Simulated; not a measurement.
# Ta2NS2 MXene monolayer in a perpendicular field

Aim: how the Ta2NS2 MXene monolayer screens a field along its normal, and what the field does to its bands. A positive field points along +c.

Program: an electronic-structure code. Level of theory: plane-wave DFT, PBE-D3(BJ), built-in PAW (set soft_1); PAW set soft_1. Results are calculated unless marked as measured.

**1. The starting structure**

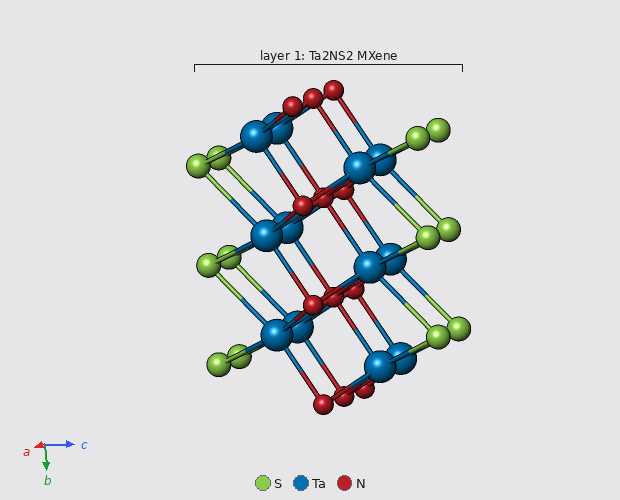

Start, viewed from the side, with the c axis across the page; sulfur green, tantalum blue, nitrogen red. 2×3×1 cells are drawn. Some periodic images of atoms are drawn too.

The cell holds 5 atoms: 2 S, 2 Ta and 1 N. Cell: a = 3.155 Å, b = 3.155 Å, c = 43.244 Å, α = 90.0°, β = 90.0°, γ = 120.0°. Vacuum lies along c.

**2. Relaxation**

The starting cell is a guess, so the in-plane lattice and the atoms are relaxed first, with the slab cut off from its images along the normal.

File input.yaml:

```yaml
crystal:
  lattice:
    - [3.15458, 0.0, 0.0]
    - [-1.57729, 2.7319464183, 0.0]
    - [0.0, 0.0, 43.2441631042]
  atoms:
    - { symbol: S, position: [0.3333333333, 0.6666666667, 0.4289596253] }
    - { symbol: Ta, position: [0.6666666667, 0.3333333333, 0.471216619], spin: 1.0 }
    - { symbol: "N", position: [0.0, 0.0, 0.5] }
    - { symbol: Ta, position: [0.3333333333, 0.6666666667, 0.528783381], spin: 1.0 }
    - { symbol: S, position: [0.6666666667, 0.3333333333, 0.5710403747] }
  periodic: [true, true, false]
magnetization:
  spin_polarized: true
kpoints:
  mp_grid: { grid: [12, 12, 1] }
hamiltonian:
  xc: pbe
  dispersion: d3bj
  pseudopotentials: { kind: paw, paw: { folder: soft_1 } }
scf:
  occupations: { method: fermi_dirac, width: 0.05 }
  convergence: { dr2_threshold: 1.0e-09 }
relax:
  f_tol: 0.004
  max_steps: 90
  cell: {}
output:
  write_potential: true
  write_density: true
  volumetric_format: npy
```

Started as:

```sh
$ dft run input.yaml --threads 2 --pin off --max-ram 3072MiB --backend cpu --events-out ev --progress --plain --runs-dir out
```

Numbers of over 12 decimals in the logs are rounded to 6 here.

The log of the run:

```text
Warning: relax.cell: scf.convergence.dr2_threshold = 1e-9 eV is looser than the 1.91839896452e-10 eV advised for a relaxation that steers and ends on the stress (1e-10 eV for each atom of the cell: 5, times the square of relax.cell.stress_2d_tol = 0.05 N/m over 16.1 Å (the atoms' height at the walk's start and 5 Å past either face), 3.097e-2 GPa, over a crystal's default 0.05). What an SCF threshold leaves in a stress goes as its square root, and in the free energy as the threshold itself, and one threshold admits the most on a small cell: [figures from the program's tests cut] Set scf.convergence.dr2_threshold to 1.91839896452e-10 eV or tighter. [rest of the remark cut]
Engine: dft, aarch64-unknown-linux-gnu
Pseudopotentials: kind: paw
Pseudopotential: S, paw, valence charge 6, recommended cutoff 420 eV (normal), soft_1/S.paw
Pseudopotential: Ta, paw, valence charge 13, recommended cutoff 420 eV (normal), soft_1/Ta.paw
Pseudopotential: N, paw, valence charge 5, recommended cutoff 420 eV (normal), soft_1/N.paw
Functional definition: PBE
  parameter kappa = 0.804
  parameter beta = 0.066725
  exchange = pbe_x(kappa = kappa, mu = beta*pi^2/3)
  correlation = pbe_c(beta = beta)
Crystal: 5 atoms, lattice volume = 372.684 Å³
Basis set: ecut = 420 eV, 7189 PW (Γ), exchange–correlation on 48×48×600 points (8 copies of the dense FFT grid, shifted against one another)
Bands: 28, of which v1, the nominal top of the filled ones, is band 22 counted from 1 (21 counted from 0)
Symmetry: 12 space group operations
Space group: P-3m1 (ITA 164), of the structure as read, at distance tolerance 7.2e-5 Å
Magnetic group: BNS 164.85 (UNI 1315), of the structure as read, at distance tolerance 7.2e-5 Å
k-points: 19 of 144
Non-local potential: S, projectors of the file, l = 0: 2, l = 1: 2, l = 2: 1
Non-local potential: Ta, projectors of the file, l = 0: 3, l = 1: 2, l = 2: 2, l = 3: 1
Non-local potential: N, projectors of the file, l = 0: 2, l = 1: 2, l = 2: 1
PAW form: soft (Blöchl's): semilocal exchange-correlation on the pseudo side does not see the compensation charge
PAW one-centre angular grid: S, 110 points (default); XC on 64 Gauss nodes
PAW one-centre angular grid: Ta, 590 points (default); XC on 64 Gauss nodes
PAW one-centre angular grid: N, 110 points (default); XC on 64 Gauss nodes
Initial density: superposition of atomic densities (neutral atoms: chi_scale 0, normalization atom)
Starting moments: Σ|m| = 2 μB on 2 of 5 sites
Initial wavefunctions: pseudopotential atomic-orbital guess
Functional: x = pbe(κ = 0.804, μ = 0.219515), c = pbe(β = 0.066725)
SCF iter   1: F=—  HF=-22062.495523 eV  |F-HF|=—  |Δ(HF+E_count)|=         —  Δρ=2.24e-2 (↑2.24e-2 ↓1.92e-2)  dr2=7.95e0  dr2_m=1.26e-1  M=0.713 μB ∫|m|=0.878 μB  β_m=0.30  ethr=3.10e-3  ⟨swp⟩=14.7  Hψ=8582  notcnv=0
Mixer restart at iter 1: flushing history
preconditioner: auto → LDOS  [metal: Δε(μ)=0.074 eV  Ē_g=9.443 eV  σ=0.050 eV  W_gap=0.35  n_scr=26 (ndim 8)  ℏωp=10.0 eV  f_vac=0.766  D(μ)=2.51/eV (n_scr^D=14)]
spin=Collinear: LDOS preconditioning applied to the charge; magnetization (m = ρ↑ − ρ↓) channel mixes plain (no charge-response kernel on spin).
SCF iter   2: F=—  HF=-22061.325551 eV  |F-HF|=—  |Δ(HF+E_count)|=    1.17e0  Δρ=1.53e-2 (↑1.53e-2 ↓1.27e-2)  dr2=3.64e0  dr2_m=8.12e-2  M=0.554 μB ∫|m|=0.732 μB  β_m=0.58  ethr=3.10e-3  ⟨swp⟩=3.2  Hψ=2482  notcnv=0  defer=35
SCF iter   3: F=—  HF=-22060.628818 eV  |F-HF|=—  |Δ(HF+E_count)|=   6.97e-1  Δρ=2.67e-3 (↑2.67e-3 ↓2.50e-3)  dr2=4.69e-2  dr2_m=8.16e-3  M=0.231 μB ∫|m|=0.364 μB  β_m=0.62  ethr=3.10e-3  ⟨swp⟩=4.4  Hψ=2573  notcnv=0  defer=35
SCF iter   4: F=—  HF=-22060.675713 eV  |F-HF|=—  |Δ(HF+E_count)|=         —  Δρ=1.87e-3 (↑1.87e-3 ↓1.57e-3)  dr2=4.68e-3  dr2_m=8.10e-3  M=0.071 μB ∫|m|=0.147 μB  β_m=0.62  ethr=1.09e-4  ⟨swp⟩=4.4  Hψ=3047  notcnv=0  defer=24
SCF iter   5: F=—  HF=-22060.679569 eV  |F-HF|=—  |Δ(HF+E_count)|=   3.86e-3  Δρ=8.18e-4 (↑8.18e-4 ↓7.13e-4)  dr2=4.60e-4  dr2_m=1.88e-3  M=0.036 μB ∫|m|=0.081 μB  β_m=0.81  ethr=1.09e-5  ⟨swp⟩=3.4  Hψ=2443  notcnv=0  defer=24
SCF iter   6: F=—  HF=-22060.680859 eV  |F-HF|=—  |Δ(HF+E_count)|=   1.29e-3  Δρ=1.87e-4 (↑1.22e-4 ↓1.87e-4)  dr2=1.12e-4  dr2_m=6.74e-5  M=0.007 μB ∫|m|=0.020 μB  β_m=0.83  ethr=1.07e-6  ⟨swp⟩=3.5  Hψ=2625  notcnv=0  defer=24
SCF iter   7: F=—  HF=-22060.680927 eV  |F-HF|=—  |Δ(HF+E_count)|=   6.82e-5  Δρ=4.56e-5 (↑4.56e-5 ↓4.24e-5)  dr2=2.85e-6  dr2_m=5.86e-6  M=0.002 μB ∫|m|=0.006 μB  β_m=0.87  ethr=2.60e-7  ⟨swp⟩=3.6  Hψ=2511  notcnv=0  defer=24
SCF iter   8: F=—  HF=-22060.680943 eV  |F-HF|=—  |Δ(HF+E_count)|=   1.52e-5  Δρ=1.07e-5 (↑1.07e-5 ↓1.04e-5)  dr2=7.02e-7  dr2_m=2.36e-7  M=0.000 μB ∫|m|=0.001 μB  β_m=0.85  ethr=6.63e-9  ⟨swp⟩=4.4  Hψ=3094  notcnv=0  defer=24
SCF iter   9: F=—  HF=-22060.680943 eV  |F-HF|=—  |Δ(HF+E_count)|=   6.98e-7  Δρ=3.03e-6 (↑2.70e-6 ↓3.03e-6)  dr2=3.84e-8  dr2_m=2.12e-8  M=-0.000 μB ∫|m|=0.000 μB  β_m=0.88  ethr=1.63e-9  ⟨swp⟩=3.1  Hψ=2302  notcnv=0  defer=24
SCF iter  10: F=—  HF=-22060.680943 eV  |F-HF|=—  |Δ(HF+E_count)|=   1.67e-7  Δρ=7.01e-7 (↑7.01e-7 ↓5.69e-7)  dr2=1.53e-9  dr2_m=1.19e-9  M=-0.000 μB ∫|m|=0.000 μB  β_m=0.94  ethr=8.92e-11  ⟨swp⟩=3.5  Hψ=2617  notcnv=0  defer=24
SCF iter  11: F=—  HF=-22060.680943 eV  |F-HF|=—  |Δ(HF+E_count)|=   1.73e-8  Δρ=1.60e-7 (↑1.59e-7 ↓1.60e-7)  dr2=8.81e-11  dr2_m=6.36e-11  M=-0.000 μB ∫|m|=0.000 μB  β_m=0.94  ethr=3.55e-12  ⟨swp⟩=4.2  Hψ=2846  notcnv=0  defer=24
SCF iter  12: F=-22060.680943 eV  HF=-22060.680943 eV  |F-HF|=2.80e-10  |Δ(HF+E_count)|=  9.42e-10  Δρ=5.30e-8 (↑3.15e-8 ↓5.30e-8)  dr2=1.13e-11  dr2_m=3.58e-12  M=-0.000 μB ∫|m|=0.000 μB  ethr=1.00e-12  ⟨swp⟩=8.9  Hψ=8539  notcnv=0
WARN: the starting moments were not kept: the SCF closed with an absolute magnetisation of 3.1e-6 μB, where they sum to 2 μB in size (2 sites). That is at most 0.1 of that sum. Measured as dr2_m measures the in/out step, that magnetisation stands 9.4e-13 eV from none, at or under the dr2_threshold of 1.0e-9 eV: it is no larger than a step whose dr2_m would equal this threshold. The system may hold no moment; this SCF [...]
SCF 1 converged in 12 iterations: F = -22060.680943 eV  dr2 = 1.13e-11
  greatest PAW one-centre occupation: 0.999 electrons in one spin orbital (limit 2), on the Ta atom at site 3 (counted from 0), in its partial waves of l = 0
[...]
relax step   6: F+E_penalty+E_count = -22061.47957444 eV  Δ(F+E_penalty+E_count) = -1.837e-5 eV  max|allowed force component| = 8.053e-4 eV/Å  Δτ_max = 0.0010 Å  P = +0.006 N/m  Ω = 403.427 Å³  energy of the carried Pulay correction = -3.772e-3 eV  fix = [c, alpha, beta]  reactions: c +0.000 N/m  (7 SCF iters, accepted)
[...]
relax step   7: F+E_penalty+E_count = -22061.48566249 eV  Δ(F+E_penalty+E_count) = -6.088e-3 eV  max|allowed force component| = 1.284e-3 eV/Å  Δτ_max = 0.0000 Å  P = +0.111 N/m  Ω = 403.427 Å³  fix = [c, alpha, beta]  reactions: c +0.000 N/m  stress off target by 1.11e-1 N/m on what of the cell is left free  SCF on the basis re-selected at this cell (its energy is not comparable with the rows above)  (7 SCF iters)
[...]
relax step   8: F+E_penalty+E_count = -22061.48564836 eV  Δ(F+E_penalty+E_count) = +1.413e-5 eV  max|allowed force component| = 2.399e-3 eV/Å  Δτ_max = 0.0011 Å  P = -0.000 N/m  Ω = 403.768 Å³  energy of the carried Pulay correction = -4.039e-5 eV  fix = [c, alpha, beta]  reactions: c -0.000 N/m  (8 SCF iters, accepted)
iter 1 solved again at ethr=9.09e-7 eV; its pass at ethr=3.10e-3 eV (dr2=3.91e-4 eV) is discarded
SCF iter   1: F=—  HF=-22061.485828 eV  |F-HF|=—  |Δ(HF+E_count)|=         —  Δρ=2.40e-6 (↑2.39e-6 ↓2.40e-6)  dr2=1.58e-8  dr2_m=7.33e-13  M=-0.000 μB ∫|m|=0.000 μB  β_m=0.65  ethr=9.09e-7  ⟨swp⟩=6.4  Hψ=14575  notcnv=0
eigensolver tolerance schedule: the retry pair's looser diagonalisation over-reported the residual by 24797.22 of it (diagonalisation noise at an unbounded share of the residual, at the tolerance the schedule requests for it); recorded, not acted on — ethr = c·dr2/N_el stays at c = 1.0e-1
preconditioner: auto → Resta (q_TF=auto, 1.878 Å⁻¹)  ε∞=2.1  [insulator: Δε(μ)=0.179 eV  Ē_g=9.006 eV  σ=0.050 eV  W_gap=0.61  n_scr=24 (ndim 8)  ℏωp=9.6 eV  f_vac=0.787  D(μ)=1.11/eV (n_scr^D=8)  ε∞_Penn≈2.1  vacuum switching on, ρ_ref=5.9e-3 e/Å³]
spin=Collinear: Resta preconditioning applied to the charge; magnetization (m = ρ↑ − ρ↓) channel mixes plain (no charge-response kernel on spin).
SCF iter   2: F=—  HF=-22061.485674 eV  |F-HF|=—  |Δ(HF+E_count)|=   1.54e-4  Δρ=1.04e-6 (↑1.04e-6 ↓1.04e-6)  dr2=3.32e-8  dr2_m=1.91e-13  M=-0.000 μB ∫|m|=0.000 μB  β_m=0.30  ethr=3.66e-11  ⟨swp⟩=7.4  Hψ=5145  notcnv=0
SCF iter   3: F=—  HF=-22061.485666 eV  |F-HF|=—  |Δ(HF+E_count)|=   8.05e-6  Δρ=1.16e-6 (↑1.16e-6 ↓1.16e-6)  dr2=4.35e-9  dr2_m=2.75e-13  M=-0.000 μB ∫|m|=0.000 μB  β_m=0.52  ethr=3.66e-11  ⟨swp⟩=3.4  Hψ=1716  notcnv=0
SCF iter   4: F=-22061.485688 eV  HF=-22061.485678 eV  |F-HF|=9.94e-6  |Δ(HF+E_count)|=   1.16e-5  Δρ=6.48e-7 (↑6.47e-7 ↓6.48e-7)  dr2=8.07e-10  dr2_m=1.05e-13  M=-0.000 μB ∫|m|=0.000 μB  ethr=2.33e-12  ⟨swp⟩=15.6  Hψ=11099  notcnv=0
the starting moments were not kept: the SCF closed with an absolute magnetisation of 4.6e-7 μB, where they sum to 2 μB in size (2 sites). That is at most 0.1 of that sum. Measured as dr2_m measures the in/out step, that magnetisation stands 2.4e-14 eV from none, at or under the dr2_threshold of 1.0e-9 eV: it is no larger than a step whose dr2_m would equal this threshold.
SCF 9 converged in 4 iterations: F = -22061.485688 eV  dr2 = 8.07e-10
relax step   9: F+E_penalty+E_count = -22061.48568798 eV  Δ(F+E_penalty+E_count) = -3.962e-5 eV  max|allowed force component| = 2.403e-3 eV/Å  Δτ_max = 0.0000 Å  P = -0.000 N/m  Ω = 403.768 Å³  fix = [c, alpha, beta]  reactions: c -0.000 N/m  stress off target by 2.56e-4 N/m on what of the cell is left free  SCF on the basis re-selected at this cell (its energy is not comparable with the rows above)  (4 SCF iters)
basis re-selected at this cell: Δ(F+E_penalty+E_count) = -3.962e-5 eV, ΔP = +0.000 N/m vs the last step (what re-selecting the basis moved, of the pressure what is left beyond the Pulay correction that the steps carried, after the strain that the cell walked since its last selection, with what the two solves' SCF thresholds leave and, on support functions, any second-order correction that the steps lacked; it is no m [...]
WARN: The input density's exchange-correlation potential varies sharply where the density is thin. Do not read a vacuum level from v_tot or v_xc, or from such a field of the output density. On a cell that repeats whose density bears no net charge and no dipole along the vacuum's axis use v_es (v_loc + v_h of the components); under efield.dipole_correction with no amplitude use v_es + v_field, which holds any external [...]
SCF converged after 4 iterations
Magnetization: -0.0000 μB (21.5000 up, 21.5000 down)
Absolute magnetization: 0.0000 μB (∫|ρ↑−ρ↓|, with the PAW one-centre terms)
Spin contamination: 0.0000 ħ² per cell (⟨S²⟩ above its minimum at these occupations)
Per-site moments (μB) at R_I (Å): [(4.213051166501151e-8, 1.020576), (-4.9827478116213106e-8, 0.912137), (1.0165905328819084e-7, 0.912137), (-4.9827478124350135e-8, 0.912137), (4.213051171462313e-8, 1.020576)]
Free energy (F): -22061.485688 eV
Harris-Foulkes:  -22061.485678 eV  (|F-HF|=9.94e-6)
Internal energy: -22061.476225 eV  (E = F + TS)
E sigma→0 (E₀):  -22061.480957 eV
Entropy (-TS):   -0.009463 eV (-1.893 meV/atom)
Fermi energy:    -5.045759 eV
--- Per-component energies (eV) ---
  E_band       = -1099.804445
  E_kinetic    = 1128.516302
  E_local      = -158995.414171  (includes V_loc(G=0)·N_el)
  E_nonlocal   = 82.634084
  E_hartree    = 78820.164602
  E_xc         = -881.261139
  E_vxc        = -710.145104  (∫ρ·V_xc dr)
  E_paw        = -17954.533913  (= ΣΔE_a)
  E_vpaw       = -245.720552  (= ΣTr[D̂ρ^β])
  E_aug_tail   = 0.001040  (compensation charges beyond the density's cutoff)
  E_ewald      = 75740.142732
  E_disp       = -1.725761  (pairwise vdW)
  E_smearing   = -0.009463  (= −TS)
  E_closure    = 0.000000  (closes the sum)
  Σ components = -22061.485688   (vs F -22061.485688, Δ=0.00e0)
--- Forces (eV/Å), atoms counted from 1 ---
  atom   1  S      0.00000000    -0.00000000    -0.00190200
  atom   2  Ta    -0.00000000     0.00000000     0.00240277
  atom   3  N     -0.00000000    -0.00000000     0.00000000
  atom   4  Ta     0.00000000    -0.00000000    -0.00240277
  atom   5  S     -0.00000000     0.00000000     0.00190200
  max |Σ_I F_I| component: 1.73e-17 eV/Å
--- 2D stress c σ (N/m, compression-positive) ---
       -0.000256       0.000000       0.000000
        0.000000      -0.000256       0.000000
        0.000000       0.000000      -0.000000
  P = ½ c Tr σ = -0.0003 N/m
--- Band table (eV; the first three rows and the last of 38) ---
  k-point 0 ↑: bands = [... 18 lower, -6.4421, -6.4421, -6.1902, -6.1902, -5.4278, -4.3938, -3.6266, -3.6266, ... 2 higher]
  k-point 1 ↑: bands = [... 18 lower, -7.1962, -6.9687, -6.2013, -5.6748, -5.1869, -4.0947, -3.6371, -3.5008, ... 2 higher]
  k-point 2 ↑: bands = [... 18 lower, -7.4655, -7.3065, -6.7694, -5.2403, -4.7974, -3.8548, -3.2424, -3.0243, ... 2 higher]
  k-point 18 ↓: bands = [... 18 lower, -8.9352, -8.9352, -5.2237, -5.2237, -4.5485, -2.4951, -2.4951, -2.0980, ... 2 higher]
  the weakly bound empty levels are not read free of the cell's end (no_gap_told)
--- Relaxed structure (7 steps of the walk, 7 accepted, 2 SCFs on fresh bases) ---
  F+E_penalty+E_count = -22061.48568798 eV   max|allowed force component| = 2.403e-3 eV/Å   (the final SCF, on the basis selected at the relaxed cell)
  cell:  # Å, volume = 403.7678 Å³
    - [3.283498, 0, 0]
    - [-1.641749, 2.843593, 0]
    - [0, 0, 43.2441631042]
  atoms:
    - { symbol: S, position: [0.333333, 0.666667, 0.436913] }
    - { symbol: Ta, position: [0.666667, 0.333333, 0.473677] }
    - { symbol: N, position: [0, 0, 0.500000] }
    - { symbol: Ta, position: [0.333333, 0.666667, 0.526323] }
    - { symbol: S, position: [0.666667, 0.333333, 0.563087] }
```

Run time: 2.8 min. Hardware: 2 threads of Arm Neoverse V1, shared host; peak memory 0.83 GiB.

Relaxation path:

```csv
step,energy less that of the first step (eV),largest force component (eV/Å),volume (Å³)
1,0.0000,2.4079,372.68
2,-0.5307,0.9267,376.64
3,-0.7526,0.9837,406.64
4,-0.7960,0.1654,401.47
5,-0.7986,0.0128,403.47
6,-0.7986,0.0008,403.43
7*,-0.8047,0.0013,403.43
8,-0.8047,0.0024,403.77
9*,-0.8047,0.0024,403.77
```

Relaxation steps marked * repeat the geometry before them on a plane-wave basis chosen anew for their cell, so energy and pressure can jump there.

Forces are held to the 12 operations that the run works with; a distortion that breaks them can't arise in this run.

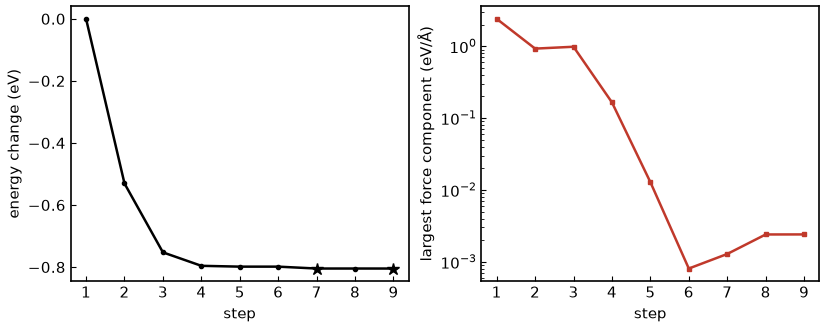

Energy and largest force along the relaxation. Stars mark steps on a basis chosen anew.

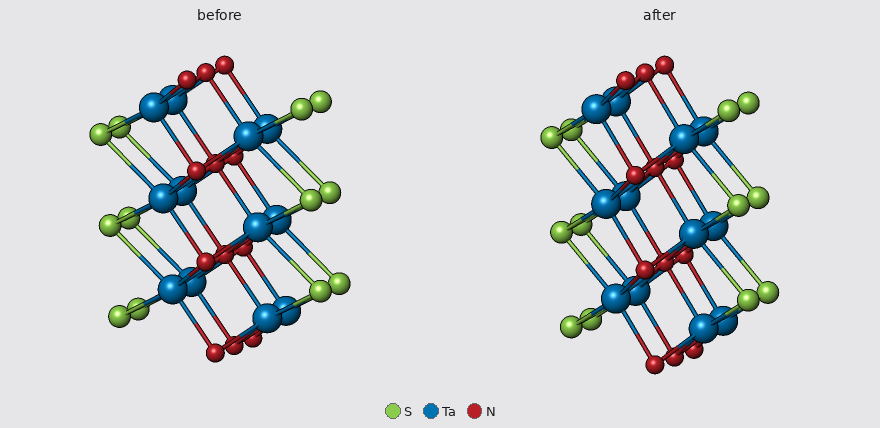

The structure before and after the relaxation, drawn at the same scale.

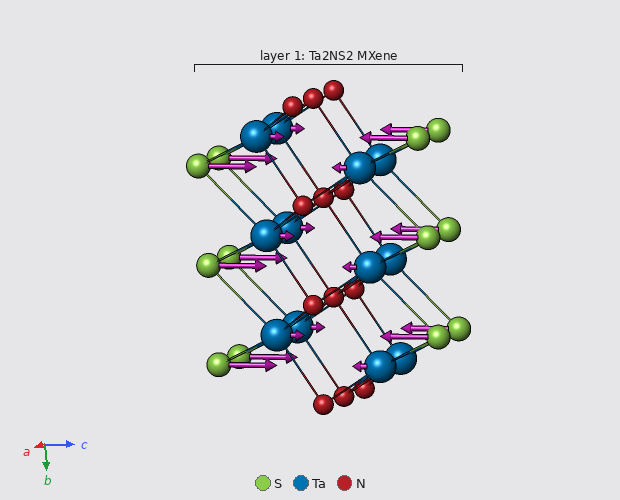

Displacements in the relaxation, exaggerated, measured against the changing cell; the longest in the cell stands for 0.34 Å. 2×3×1 cells are drawn. Some periodic images of atoms are drawn too.

```csv
cell as run,before,after,change
a (Å),3.155,3.283,+4.1 %
b (Å),3.155,3.283,+4.1 %
```

The atoms that moved most (Å, along periodic axes as changes of fractional coordinates times the final cell, across vacuum about the mean position):

```csv
atom,dx,dy,dz,length
S5,0.000,0.000,-0.344,0.344
S1,0.000,0.000,0.344,0.344
Ta4,0.000,0.000,-0.106,0.106
Ta2,0.000,0.000,0.106,0.106
```

The relaxed structure:

```xyz
5
Lattice="3.2835 0.0000 0.0000 -1.6417 2.8436 0.0000 0.0000 0.0000 43.2442" Properties=species:S:1:pos:R:3
S     0.0000    1.8957   18.8939
Ta    1.6417    0.9479   20.4838
N     0.0000    0.0000   21.6221
Ta    0.0000    1.8957   22.7604
S     1.6417    0.9479   24.3502
```

This step gave:

```yaml
energy_at_zero_smearing: -22061.4810 eV
```

The lattice constant a goes from 3.155 to 3.283 Å.

(Part 1 of 2 ends here.)

[Logs are printed without paths, hosts, clocks, repeated set-up lines and the standing remarks that a program may print on its own settings, such as how far it seeks lower states.]

[Hosts, paths, dates, database ids (printed as entryN), source tags and the programs' standing remarks are cut or masked in the printed files.]

[Maps of the electrostatic potential energy from the program leave out the sawtooth potential of an applied field or a dipole correction, so their vacuum need not be flat; planar profiles and work functions include it.]
